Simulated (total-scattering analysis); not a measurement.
# G(r) of amorphous HfO₂

The sample is amorphous HfO₂ at 300 K, 66 atoms in a periodic box. The method: ab initio molecular dynamics, DFT, PBE, plane waves, PAW, Langevin thermostat, no spin, fixed volume, run in the unnamed code. The density is 8.60 g/cm³, the mean pressure −1.5 GPa. All curves are averages over 1.7 ps. That is long enough for bond lengths and angles, too short for slow changes of the network. How it was made: atoms packed at random with minimum distances, then run at 3200, 1980 and 1060 K in turn at this level with a cheaper basis. A quench of picoseconds leaves more of the melt's disorder than a real glass has.

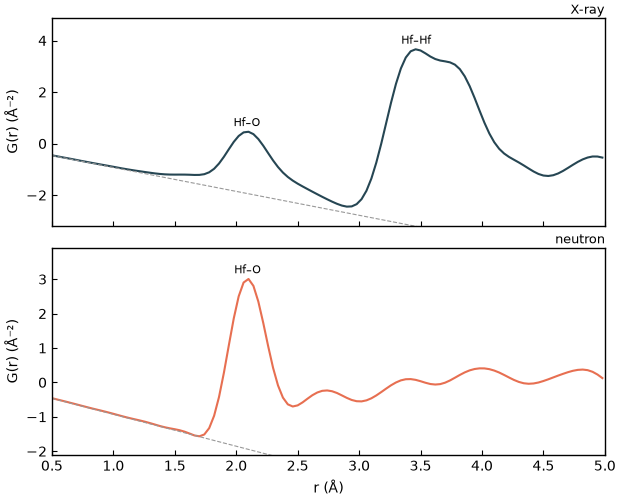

In the X-ray curve the peak at 2.09 Å comes mainly from Hf–O pairs and that at 3.47 Å from Hf–Hf pairs. In the neutron curve the peak at 2.09 Å comes mainly from Hf–O pairs. X-rays bring out Hf–Hf (67 % of their weight at Q = 0, 16 % for neutrons), neutrons O–O (36 % against 3 %). The dashed line is −4πρ₀r, with 0.0738 atoms per Å³; G(r) runs along it at small r, where there are no pairs. The curves include the broadening of a measurement up to Q = 20 Å⁻¹ with a Lorch window.

Unless a measurement is named, the values are calculated.

Cost of the run (unnamed code, dynamics of 1500 steps, PBE, HfO2, 66 atoms, k-mesh 1×1×1, cutoff 420 eV): 6.3 min of wall time on 1 × NVIDIA GB200 (shared by up to 3 runs) with 16 threads of Arm Neoverse V2, shared host.
